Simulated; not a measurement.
C₂H₄BrFO: several calculations on one system

**1. Relaxation**

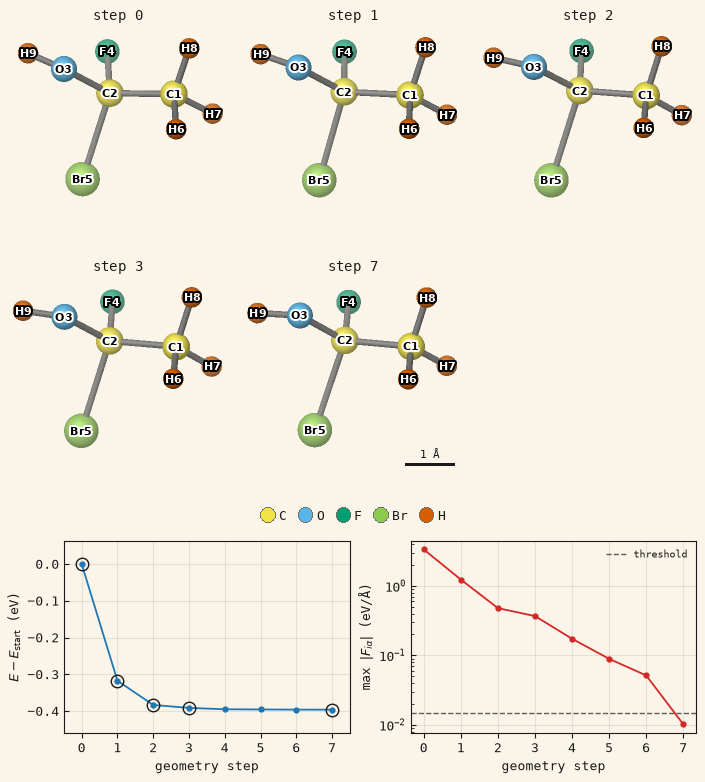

Frames of a relaxation of C2H4BrFO, marked on the history of the run. The picture is a ball-and-stick view, seen at a tilt.

The run was meant to prepare an end point of a later path (torsion) calculation, from a guessed geometry; whether the relaxed structure still is that end point isn't judged here.

Computed with RKS PBE-D4/def2-mTZVP.

Input
```yaml
crystal:
  periodic: [false, false, false]
  atoms:
    - { symbol: C, position_ang: [-0.9088, 0.1886, 0.3966] }
    - { symbol: C, position_ang: [0.3288, -0.1168, -0.3189] }
    - { symbol: O, position_ang: [1.3538, -0.2547, 0.5918] }
    - { symbol: F, position_ang: [0.2915, -1.3018, -0.9397] }
    - { symbol: Br, position_ang: [0.8013, 1.2398, -1.6305] }
    - { symbol: H, position_ang: [-0.8768, 1.193, 0.9338] }
    - { symbol: H, position_ang: [-1.7643, 0.3084, -0.317] }
    - { symbol: H, position_ang: [-1.1726, -0.5264, 1.1076] }
    - { symbol: H, position_ang: [2.0357, -0.7762, 0.1592] }
basis:
  gaussian: { orbitals: def2-mTZVP }
hamiltonian:
  xc: pbe
  dispersion: d4
relax:
  f_tol: 0.015
  max_steps: 40
```

Command:
```bash
dft run input.yaml --threads 2 --pin off --max-ram 3072MiB --backend cpu --events-out ev --progress --plain --runs-dir out
```

What happens along the run?

Over 7 geometry steps the energy falls by 0.396 eV. The largest force component goes from 3.4 to 0.01 eV/Å. H9 moves most after the best rigid fit: 0.23 Å. Largest moves by element: H 0.23 Å, F 0.16 Å, O 0.09 Å, C 0.08 Å, Br 0.06 Å. Near-neighbour distances that change, for instance: C2–Br5 1.945 → 2.047 Å, C1–H8 1.042 → 1.100 Å, C2–F4 1.338 → 1.389 Å, C1–H6 1.139 → 1.096 Å. Bond angles that change, for instance: O3–C2–F4 103.8° → 110.6°, H6–C1–H7 103.1° → 109.5°, C2–C1–H8 113.9° → 108.3°. Among other motions, groups turn about C2–O3 by about 20°. From step 0 to 1: H9 moves most (0.07 Å), energy −0.317 eV. From step 1 to 2: H9 moves most (0.08 Å), energy −0.066 eV. From step 2 to 3: H9 moves most (0.04 Å), energy −0.008 eV. From step 3 to 7: H9 moves most (0.05 Å), energy −0.005 eV.

```csv
step,"E − E(0), eV","largest force component, eV/Å"
0,0.0000,3.3547
1,-0.3174,1.2376
2,-0.3833,0.4790
3,-0.3913,0.3688
4,-0.3950,0.1735
5,-0.3955,0.0892
6,-0.3960,0.0514
7,-0.3961,0.0102
```

**2. Relaxation**

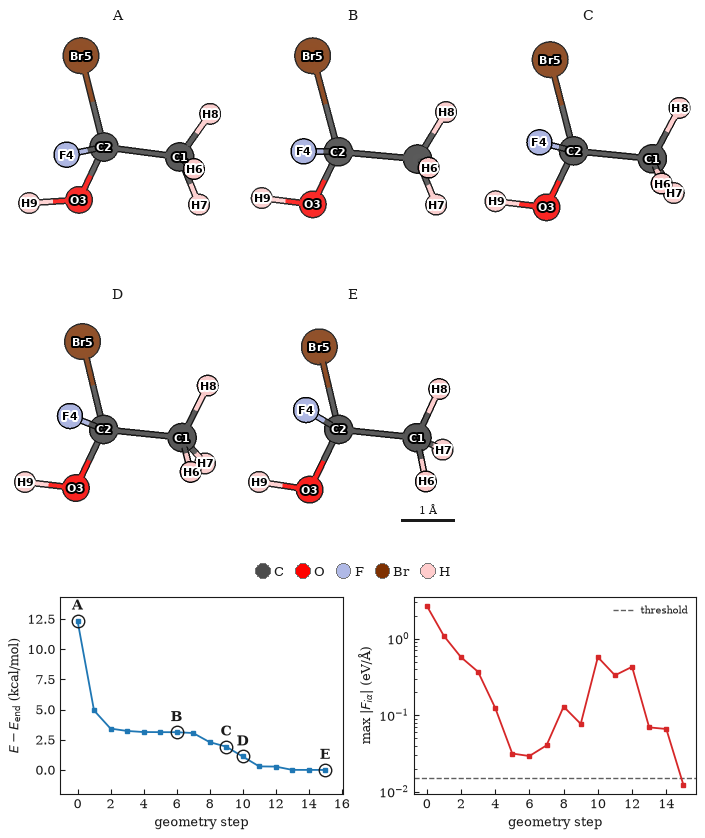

Frames of a relaxation of C2H4BrFO, marked on the history of the run. The picture is a ball-and-stick view, seen at a tilt.

The run was meant to prepare an end point of a later path (torsion) calculation, from a guessed geometry; whether the relaxed structure still is that end point isn't judged here.

All numbers below come from RKS PBE-D4/def2-mTZVP. Settings: no spin polarisation; force threshold 0.015 eV/Å; at most 40 steps.

What happens along the run?

Answer. The atom that moves furthest after the best rigid fit is H7 (0.77 Å). Largest moves by element: H 0.77 Å, Br 0.53 Å, F 0.46 Å, O 0.41 Å, C 0.07 Å. Some distances before and after: C2–Br5 1.945 → 2.048 Å, C1–H8 1.042 → 1.095 Å, C2–F4 1.338 → 1.389 Å, C1–C2 1.462 → 1.505 Å. Bond angles that change, for instance: O3–C2–F4 103.8° → 110.6°, H6–C1–H7 103.1° → 109.3°, C2–C1–H6 113.0° → 108.4°. Among other motions, groups turn about C1–C2 by about 60°, C2–O3 by about 20°. The energy falls by 12.4 kcal/mol in 15 geometry steps. The largest force component goes from 2.7 to 0.012 eV/Å. Cost: 35 s on 2 threads of Intel(R) Xeon(R) Platinum 8488C (Sapphire Rapids) (shared host), peak memory 0.2 GiB. From step 0 to 6: H9 moves most (0.22 Å), energy −9.24 kcal/mol. From step 6 to 9: H atoms move most (0.32 Å), energy −1.19 kcal/mol. From step 9 to 10: H atoms move most (0.20 Å), energy −0.82 kcal/mol. From step 10 to 15: H atoms move most (0.26 Å), energy −1.11 kcal/mol.

| step | E − E(0), kcal/mol | largest force component, eV/Å |
| --- | --- | --- |
| 0 | 0.00 | 2.6919 |
| 1 | -7.44 | 1.0872 |
| 2 | -8.94 | 0.5724 |
| 3 | -9.13 | 0.3685 |
| 4 | -9.22 | 0.1246 |
| 5 | -9.23 | 0.0314 |
| 6 | -9.24 | 0.0292 |
| 7 | -9.31 | 0.0402 |
| 8 | -10.06 | 0.1290 |
| 9 | -10.43 | 0.0768 |
| 10 | -11.25 | 0.5725 |
| 11 | -12.07 | 0.3313 |
| 12 | -12.09 | 0.4280 |
| 13 | -12.36 | 0.0691 |
| 14 | -12.36 | 0.0659 |
| 15 | -12.36 | 0.0123 |

**3. Path**

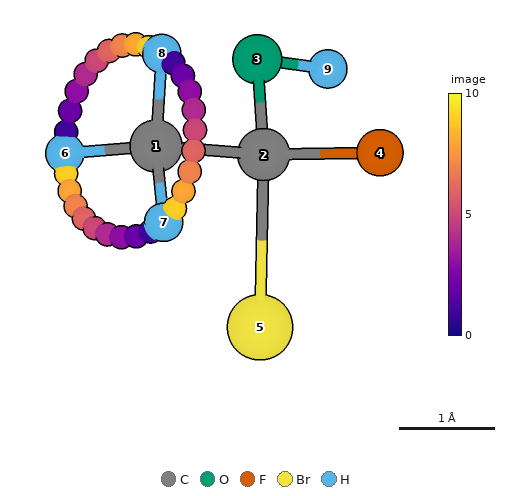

NEB run on C2H4BrFO. Images are numbered from 0 (start) to 10 (end). The start is drawn whole; smaller spheres mark the moving atoms (H) in the later images, joined by lines and coloured by the number of the image. Style: ball-and-stick. Shown from a free direction.

These are results of an electronic-structure code, RKS PBE-D4/def2-mTZVP, not measurements. Set-up: 9 movable images; climbing image; force threshold 0.05 eV/Å; iteration limit 60; starting path by image-dependent pair potential.

**What moves, how far, and at what cost in energy?**

The motion is a rotation about the C1–C2 bond by about 120°. No bond forms or breaks between the ends. The two ends have the same energy, and the highest point, image 5, lies 3.13 kcal/mol above the start. The band converged in 4 iterations. The largest component of the band force went from 0.82 to 0.024 eV/Å. The climbing image converged on the top of the path. Its vibrational analysis gives one imaginary mode (230i cm⁻¹), as a transition state must have.

The run took 85 s on 2 threads of Intel(R) Xeon(R) Platinum 8488C (Sapphire Rapids), on a shared host, peak memory 0.2 GiB.
